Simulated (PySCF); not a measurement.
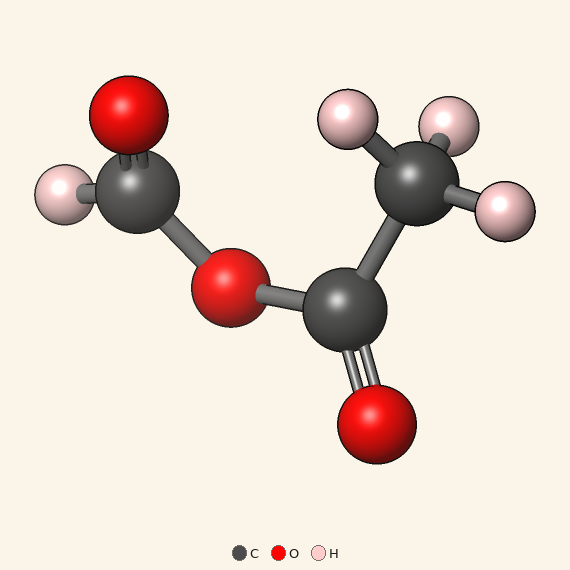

Geometry: an image of a reaction path computed with GFN2-xTB, not a minimum. Method: PBE0/pcSseg-1, gas phase (PySCF 2.14.0).

What does the calculation give?

The species is C3H4O3 (`CC(=O)OC=O`).
- dipole moment: 2.17 D
- HOMO energy (Kohn–Sham orbital): −8.60 eV
- LUMO energy (Kohn–Sham orbital): −1.21 eV
- HOMO–LUMO gap: 7.40 eV

The PBE0/pcSseg-1 NMR shielding run behind this (10 atoms in its input) took 5.7 s of wall time on one thread of AMD EPYC 9R14, with a peak memory of 0.6 GiB. The host was shared with other jobs, which can slow a run.
